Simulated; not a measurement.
## Geometry relaxation of AlSiH₄O

- system: AlSiH₄O, multiplicity 2, SMILES [AlH][O][SiH3]
- method: HF/3-21G, UHF

The geometry comes from this level: PBE0-D4/def2-TZVP. Figures and captions count atoms from 1; the log counts them from 0 in places.

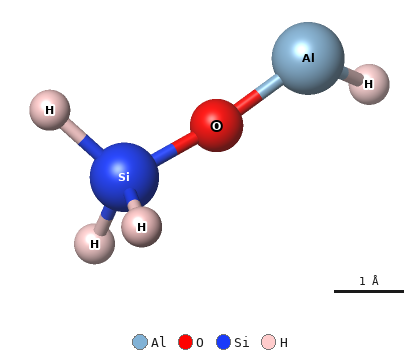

The starting structure (ball-and-stick view, seen at a tilt). Sticks mark near contacts.

**Input file**
```yaml
crystal:
  periodic: [false, false, false]
  atoms:
    - symbol: Al
      position_ang: [-1.643700, -1.503700, -0.201100]
    - symbol: O
      position_ang: [-0.403000, -0.368600, -0.047300]
    - symbol: Si
      position_ang: [0.870900, 0.567400, 0.335800]
    - symbol: H
      position_ang: [-2.580100, -1.352800, -1.500200]
    - symbol: H
      position_ang: [1.204400, 1.463600, -0.802700]
    - symbol: H
      position_ang: [0.554900, 1.401200, 1.526200]
    - symbol: H
      position_ang: [2.057800, -0.275200, 0.643500]
basis:
  gaussian:
    orbitals: 3-21G.json
relax:
  f_tol: 0.002
output: {orbitals: {seedname: orbitals}}
hamiltonian:
  xc: hf
magnetization:
  spin_polarized: true
  initial_magnetization: 1
```

Launched with:
```bash
dft run molecule.yaml --threads 1 --pin off --max-ram 3480MiB --events-out events.jsonl --progress --plain --runs-dir runs
```

**Log**
```
The last accepted step is kept in runs//last_step.txt (removed where the run ends without a failure and the disk answers)
Functional definition: HF
  name "HF"
  exchange = exact_x
  correlation = 0
486 factors; integrals over basis functions are off by at most 2.7e-4 eV
mean field evaluation 1: about -16454.7016 eV, gradient 2.6e1 eV
mean field evaluation 2: about -16454.8471 eV, gradient 2.6e1 eV
mean field evaluation 4: about -16457.7681 eV, gradient 1.8e0 eV
mean field evaluation 8: about -16457.8455 eV, gradient 2.4e-1 eV
mean field -16457.84762941 eV, -604.8147448511 hartree, gradient 6.8e-5 eV, S^2 0.756644; 0 other end points of the search recorded, 0 dependent functions left out
the calculation of the forces begins
reference -16457.84762941 eV, -604.8147448511 hartree; 20, 19 occupied and 23, 24 virtual orbitals, 486 factors
relax step   1: F+E_penalty+E_count = -16457.84762941 eV  Δ(F+E_penalty+E_count) = +0.000e0 eV  max|allowed force component| = 8.370e-1 eV/Å  Δτ_max = 0.0000 Å  (42 SCF iters, accepted)
these checks for a lower state are left out or cut short: starts, cluster_reference, orbital_swaps, neighbouring_geometries, increment
486 factors; integrals over basis functions are off by at most 2.7e-4 eV
mean field evaluation 16: about -16457.6512 eV, gradient 7.2e-3 eV
mean field -16457.86865749 eV, -604.8155176186 hartree, gradient 8.9e-6 eV, S^2 0.756936; 0 other end points of the search recorded, 0 dependent functions left out
the calculation of the forces begins
reference -16457.86865749 eV, -604.8155176186 hartree; 20, 19 occupied and 23, 24 virtual orbitals, 486 factors
relax step   2: F+E_penalty+E_count = -16457.86865749 eV  Δ(F+E_penalty+E_count) = -2.103e-2 eV  max|allowed force component| = 3.648e-1 eV/Å  Δτ_max = 0.0607 Å  (41 SCF iters, accepted)
these checks for a lower state are left out or cut short: starts, cluster_reference, orbital_swaps, neighbouring_geometries, increment
486 factors; integrals over basis functions are off by at most 2.7e-4 eV
mean field evaluation 32: about -16457.8722 eV, gradient 9.1e-6 eV
mean field -16457.87216086 eV, -604.8156463650 hartree, gradient 9.1e-6 eV, S^2 0.756987; 0 other end points of the search recorded, 0 dependent functions left out
the calculation of the forces begins
reference -16457.87216086 eV, -604.8156463650 hartree; 20, 19 occupied and 23, 24 virtual orbitals, 486 factors
relax step   3: F+E_penalty+E_count = -16457.87216086 eV  Δ(F+E_penalty+E_count) = -3.503e-3 eV  max|allowed force component| = 1.500e-1 eV/Å  Δτ_max = 0.0084 Å  (41 SCF iters, accepted)
these checks for a lower state are left out or cut short: starts, cluster_reference, orbital_swaps, neighbouring_geometries, increment
486 factors; integrals over basis functions are off by at most 2.7e-4 eV
mean field -16457.87796003 eV, -604.8158594808 hartree, gradient 9.1e-6 eV, S^2 0.756893; 0 other end points of the search recorded, 0 dependent functions left out
the calculation of the forces begins
reference -16457.87796003 eV, -604.8158594808 hartree; 20, 19 occupied and 23, 24 virtual orbitals, 486 factors
relax step   4: F+E_penalty+E_count = -16457.87796003 eV  Δ(F+E_penalty+E_count) = -5.799e-3 eV  max|allowed force component| = 5.885e-2 eV/Å  Δτ_max = 0.0751 Å  (39 SCF iters, accepted)
these checks for a lower state are left out or cut short: starts, cluster_reference, orbital_swaps, neighbouring_geometries, increment
486 factors; integrals over basis functions are off by at most 2.7e-4 eV
mean field -16457.87863131 eV, -604.8158841499 hartree, gradient 9.1e-6 eV, S^2 0.757001; 0 other end points of the search recorded, 0 dependent functions left out
the calculation of the forces begins
reference -16457.87863131 eV, -604.8158841499 hartree; 20, 19 occupied and 23, 24 virtual orbitals, 486 factors
relax step   5: F+E_penalty+E_count = -16457.87863131 eV  Δ(F+E_penalty+E_count) = -6.713e-4 eV  max|allowed force component| = 1.311e-2 eV/Å  Δτ_max = 0.0235 Å  (41 SCF iters, accepted)
these checks for a lower state are left out or cut short: starts, cluster_reference, orbital_swaps, neighbouring_geometries, increment
486 factors; integrals over basis functions are off by at most 2.7e-4 eV
mean field -16457.87867663 eV, -604.8158858152 hartree, gradient 9.2e-6 eV, S^2 0.756973; 0 other end points of the search recorded, 0 dependent functions left out
the calculation of the forces begins
reference -16457.87867663 eV, -604.8158858152 hartree; 20, 19 occupied and 23, 24 virtual orbitals, 486 factors
relax step   6: F+E_penalty+E_count = -16457.87867663 eV  Δ(F+E_penalty+E_count) = -4.531e-5 eV  max|allowed force component| = 4.564e-3 eV/Å  Δτ_max = 0.0092 Å  (40 SCF iters, accepted)
these checks for a lower state are left out or cut short: starts, cluster_reference, orbital_swaps, neighbouring_geometries, increment
486 factors; integrals over basis functions are off by at most 2.7e-4 eV
mean field evaluation 64: about -16457.8787 eV, gradient 1.3e-2 eV
mean field -16457.87868010 eV, -604.8158859429 hartree, gradient 9.2e-6 eV, S^2 0.756984; 0 other end points of the search recorded, 0 dependent functions left out
the calculation of the forces begins
reference -16457.87868010 eV, -604.8158859429 hartree; 20, 19 occupied and 23, 24 virtual orbitals, 486 factors
relax step   7: F+E_penalty+E_count = -16457.87868010 eV  Δ(F+E_penalty+E_count) = -3.476e-6 eV  max|allowed force component| = 3.468e-4 eV/Å  Δτ_max = 0.0013 Å  (40 SCF iters, accepted)
```

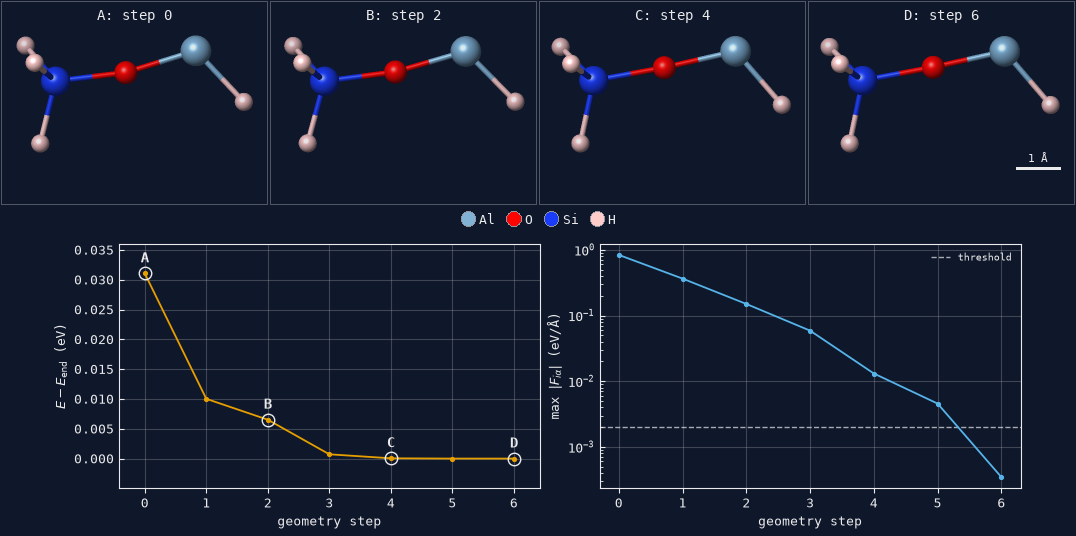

Frames of the relaxation (ball-and-stick view, seen on its broad side) above the curves, on which the letters mark them (the first geometry is step 0 here and step 1 in the log).

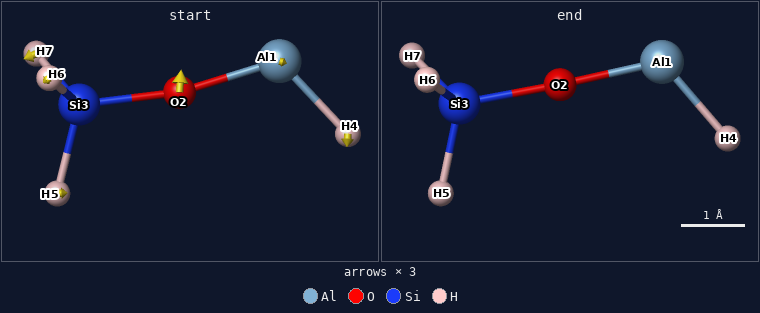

Before (left) and after (right) the relaxation, at one scale (ball-and-stick view, seen on its broad side). The yellow arrows give the displacements, magnified 3 times. The energy falls by 0.031 eV in 6 geometry steps. Largest force component: 0.84 eV/Å at the start, 0.00035 eV/Å at the end. The largest move after the best rigid fit is that of O2, 0.12 Å. Largest moves by element: O 0.12 Å, H 0.08 Å, Al 0.04 Å, Si 0.02 Å. Distances before and after: O2–Si3 1.627 → 1.649 Å, Al1–H4 1.609 → 1.622 Å, Al1–O2 1.689 → 1.683 Å. Among the angles that change: Al1–O2–Si3 169.6° → 178.0°, O2–Al1–H4 116.0° → 118.1°. (Atoms are counted from 1 in the order of the input.)

```
486 factors; integrals over basis functions are off by at most 2.7e-4 eV
mean field -16457.87868010 eV, -604.8158859429 hartree, gradient 9.2e-6 eV, S^2 0.756984; 1 other end points of the search recorded, 0 dependent functions left out
the calculation of the forces begins
reference -16457.87868010 eV, -604.8158859429 hartree; 20, 19 occupied and 23, 24 virtual orbitals, 486 factors
Total energy: -16457.87868010 eV, -604.8158859429 hartree
Atom 0 at    -1.676652    -1.515467    -0.223853 Å, force    -0.000005     0.000175    -0.000060 eV/Å
Atom 1 at    -0.397706    -0.454453     0.040716 Å, force     0.000347     0.000141     0.000031 eV/Å
Atom 2 at     0.869430     0.555039     0.345502 Å, force    -0.000305     0.000076    -0.000009 eV/Å
Atom 3 at    -2.583940    -1.302007    -1.551189 Å, force    -0.000058    -0.000171    -0.000020 eV/Å
Atom 4 at     1.159283     1.433821    -0.819476 Å, force    -0.000044    -0.000096     0.000062 eV/Å
Atom 5 at     0.584773     1.430708     1.514462 Å, force     0.000116    -0.000058     0.000011 eV/Å
Atom 6 at     2.106011    -0.215741     0.648037 Å, force    -0.000051    -0.000066    -0.000015 eV/Å
Dipole moment:    -0.035714    -0.129197     0.110364 e Å
```

**Trajectory as extended XYZ (Å, eV, eV/Å), 7 frames, from step=1 to step=7**
```
7
Properties=species:S:1:pos:R:3:forces:R:3 step=1 energy=-16457.84763
Al   -1.6437   -1.5037   -0.2011    0.1810   0.2193  -0.0284
O    -0.4030   -0.3686   -0.0473   -0.8301  -0.8370  -0.0181
Si    0.8709    0.5674    0.3358    0.4424   0.4558  -0.0036
H    -2.5801   -1.3528   -1.5002   -0.1407  -0.0568  -0.0989
H     1.2044    1.4636   -0.8027    0.1326   0.0727   0.0771
H     0.5549    1.4012    1.5262    0.1245   0.0598   0.0286
H     2.0578   -0.2752    0.6435    0.0904   0.0863   0.0434
7
Properties=species:S:1:pos:R:3:forces:R:3 step=2 energy=-16457.86866
Al   -1.6608   -1.5061   -0.2195    0.0376   0.0748  -0.0315
O    -0.4151   -0.3820   -0.0473   -0.2903  -0.3277   0.0183
Si    0.8674    0.5657    0.3341    0.3648   0.3264   0.0524
H    -2.6277   -1.3880   -1.5134   -0.0019   0.0072  -0.0083
H     1.2353    1.4787   -0.7819   -0.0342  -0.0223  -0.0091
H     0.5884    1.4108    1.5279   -0.0503  -0.0139  -0.0055
H     2.0738   -0.2471    0.6544   -0.0258  -0.0445  -0.0164
7
Properties=species:S:1:pos:R:3:forces:R:3 step=3 energy=-16457.87216
Al   -1.6614   -1.5063   -0.2199    0.0166   0.0531  -0.0329
O    -0.4135   -0.3877   -0.0413   -0.0888  -0.1500   0.0521
Si    0.8723    0.5689    0.3357    0.1139   0.1165   0.0014
H    -2.6275   -1.3845   -1.5157    0.0075   0.0096  -0.0003
H     1.2322    1.4784   -0.7852   -0.0203  -0.0157  -0.0014
H     0.5837    1.4131    1.5279   -0.0145  -0.0094  -0.0114
H     2.0755   -0.2501    0.6526   -0.0145  -0.0041  -0.0075
7
Properties=species:S:1:pos:R:3:forces:R:3 step=4 energy=-16457.87796
Al   -1.6722   -1.5125   -0.2221   -0.0260  -0.0314   0.0058
O    -0.4021   -0.4367    0.0144    0.0589   0.0380   0.0269
Si    0.8703    0.5600    0.3408    0.0032  -0.0298   0.0340
H    -2.5964   -1.3257   -1.5379   -0.0200   0.0041  -0.0284
H     1.1837    1.4486   -0.8079   -0.0076   0.0121  -0.0317
H     0.5816    1.4246    1.5174   -0.0021   0.0002  -0.0036
H     2.0964   -0.2264    0.6494   -0.0063   0.0068  -0.0030
7
Properties=species:S:1:pos:R:3:forces:R:3 step=5 energy=-16457.87863
Al   -1.6757   -1.5149   -0.2231   -0.0035   0.0034  -0.0093
O    -0.3983   -0.4500    0.0334    0.0039  -0.0016   0.0075
Si    0.8700    0.5563    0.3443    0.0007  -0.0104   0.0131
H    -2.5883   -1.3080   -1.5482    0.0028  -0.0012   0.0046
H     1.1656    1.4373   -0.8165    0.0006   0.0079  -0.0121
H     0.5836    1.4290    1.5153    0.0001  -0.0003  -0.0022
H     2.1043   -0.2178    0.6490   -0.0046   0.0022  -0.0016
7
Properties=species:S:1:pos:R:3:forces:R:3 step=6 energy=-16457.87868
Al   -1.6767   -1.5152   -0.2243    0.0010  -0.0039   0.0046
O    -0.3969   -0.4554    0.0407   -0.0013   0.0035  -0.0017
Si    0.8696    0.5549    0.3456   -0.0001  -0.0003  -0.0011
H    -2.5845   -1.3015   -1.5509   -0.0006   0.0018  -0.0031
H     1.1591    1.4338   -0.8195    0.0001  -0.0012   0.0007
H     0.5842    1.4308    1.5141    0.0003  -0.0006   0.0005
H     2.1064   -0.2154    0.6484    0.0007   0.0008   0.0002
7
Properties=species:S:1:pos:R:3:forces:R:3 step=7 energy=-16457.87868
Al   -1.6767   -1.5155   -0.2239    0.0000   0.0002  -0.0001
O    -0.3977   -0.4545    0.0407    0.0003   0.0001   0.0000
Si    0.8694    0.5550    0.3455   -0.0003   0.0001   0.0000
H    -2.5839   -1.3020   -1.5512   -0.0001  -0.0002   0.0000
H     1.1593    1.4338   -0.8195    0.0000  -0.0001   0.0001
H     0.5848    1.4307    1.5145    0.0001  -0.0001   0.0000
H     2.1060   -0.2157    0.6480   -0.0001  -0.0001   0.0000
```

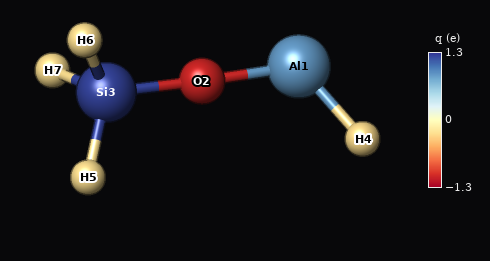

Mulliken charges, as the colour of each atom (ball-and-stick view, seen at a tilt; atoms are numbered from 1 in the order of the input; Mulliken charges depend strongly on the basis). By element: Al +0.86, O −1.09, Si +1.24 and H −0.27 to −0.25 e.

**Summary**

```json
{"quantity": "outcome", "value": "converged"}
{"quantity": "total energy", "value": "−604.815886 hartree"}
{"quantity": "basis functions", "value": "43"}
{"quantity": "largest force", "value": "0.000 eV/Å"}
{"quantity": "⟨S²⟩", "value": "0.757"}
{"quantity": "SCF solution under orbital rotations", "value": "stable"}
{"quantity": "HOMO (either spin)", "value": "−7.97 eV"}
{"quantity": "LUMO (either spin)", "value": "1.10 eV"}
{"quantity": "dipole moment", "value": "0.83 D"}
{"quantity": "hardware", "value": "1 thread of Arm Neoverse V2, 112 GiB of memory available, shared host"}
{"quantity": "wall time", "value": "5.1 s"}
{"quantity": "peak memory", "value": "0.1 GiB"}
```
